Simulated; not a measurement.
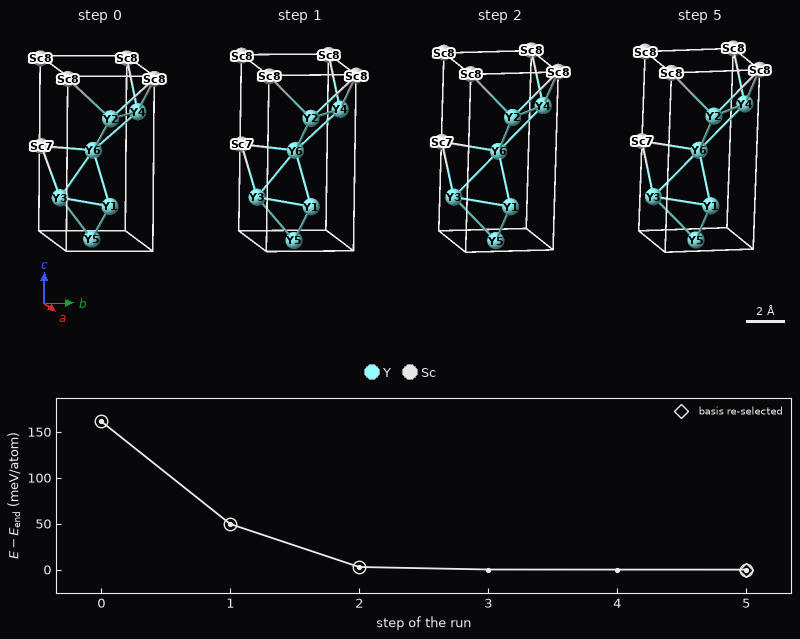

Frames of a relaxation of solid Y₃Sc (built on the Cu3Au (L1_2)_221 type) (coarse preliminary run), marked on the history of the run. Style: ball-and-stick. Shown: the cell of the calculation, slightly off an axis.

Computed with DFT PBE, scalar-relativistic, plane waves, PAW.

Input file:
```yaml
crystal:
  lattice:
    - [5.0421963412, 0.0393398553, 0.0669277762]
    - [0.0393398553, 4.8550862188, -0.1555374171]
    - [0.1338555525, -0.3110748342, 9.7237416538]
  atoms:
    - { symbol: "Y", position: [0.9533311351, 0.5152498056, 0.2511119536] }
    - { symbol: "Y", position: [0.9800976109, 0.5062218946, 0.7552345318] }
    - { symbol: "Y", position: [0.5367930443, 1.0736277538, 0.2520558984] }
    - { symbol: "Y", position: [0.5322740377, 0.9623949647, 0.7428113116] }
    - { symbol: "Y", position: [0.4746268735, 0.4608624598, 0.0082966748] }
    - { symbol: "Y", position: [0.5054063094, 0.4614621072, 0.5189726966] }
    - { symbol: Sc, position: [0.0161434248, 1.0177496138, 0.4857794601] }
    - { symbol: Sc, position: [0.0013275642, 1.0024314006, 0.9857374731] }
basis:
  ecutwfc: 420
kpoints:
  mp_grid: { grid: [6, 6, 4] }
hamiltonian:
  xc: pbe
scf:
  occupations: { method: gaussian, width: 0.1 }
output:
  forces: true
  stress: true
  eigenvalues: true
relax:
  adjacent_minimum: "off"
  f_tol: 0.015
  max_steps: 120
  cell: { stress_tol: 0.15 }
```

Run as
```bash
dft run input.yaml --threads 1 --pin off --max-ram 2560MiB --backend cpu --events-out ev --progress --plain --runs-dir out
```

What happens along the run?

After 4 accepted moves (5 points after the start) the energy has fallen by 161 meV per atom. Largest force component: 1.7 eV/Å at the start, 0.00038 eV/Å at the end. Pressure: 1.92 GPa at the start and −0.01 GPa at the end. The SCF was repeated once at an unchanged geometry on a basis and grid sized afresh for the cell, which shifted the energy by less than 0.05 meV per atom at most. Y3 moves most relative to the cell: 0.41 Å along [−1 −2 0]. Largest moves by element: Y 0.41 Å, Sc 0.18 Å. Cell: a 5.043 → 4.952 Å (−1.8 %), b 4.858 → 4.951 Å (+1.9 %), c 9.730 → 9.923 Å (+2.0 %), α 93.7° → 90.0°, β 88.5° → 90.0°, γ 89.1° → 90.0°. Volume +2.3 %. Among the contacts that change: Y3–Y6 4.073 → 3.505 Å, Y1–Y3 4.032 → 3.501 Å, Y1–Y3 (another image) 3.026 → 3.501 Å, Y3–Y6 (another image) 3.109 → 3.505 Å. The space group (tolerance 0.01 Å) goes from P1 (No. 1) to Pm-3m (No. 221). The run took 9.5 min on 1 thread of Arm Neoverse V2 (shared host), peak memory 0.89 GiB. Energy changes below include the shifts from bases selected anew. From step 0 to 1: Y3 moves most (0.20 Å), volume +1.5 %, energy −112 meV per atom. From step 1 to 2: Y3 moves most (0.19 Å), volume +0.6 %, energy −46.8 meV per atom. From step 2 to 5: Y2 moves most (0.04 Å), volume +0.2 %, energy −2.9 meV per atom.

```json
{"step": "0", "E − E(0), meV/atom": "0.00", "largest force component, eV/Å": "1.6575", "pressure, GPa": "1.92", "volume, Å³/atom": "29.717", "note": ""}
{"step": "1", "E − E(0), meV/atom": "-111.71", "largest force component, eV/Å": "0.7357", "pressure, GPa": "0.65", "volume, Å³/atom": "30.174", "note": ""}
{"step": "2", "E − E(0), meV/atom": "-158.54", "largest force component, eV/Å": "0.1501", "pressure, GPa": "0.10", "volume, Å³/atom": "30.345", "note": ""}
{"step": "3", "E − E(0), meV/atom": "-161.28", "largest force component, eV/Å": "0.0086", "pressure, GPa": "-0.07", "volume, Å³/atom": "30.455", "note": ""}
{"step": "4", "E − E(0), meV/atom": "-161.37", "largest force component, eV/Å": "0.0004", "pressure, GPa": "-0.01", "volume, Å³/atom": "30.412", "note": ""}
{"step": "5", "E − E(0), meV/atom": "-161.39", "largest force component, eV/Å": "0.0004", "pressure, GPa": "-0.01", "volume, Å³/atom": "30.412", "note": "same geometry, new basis"}
```
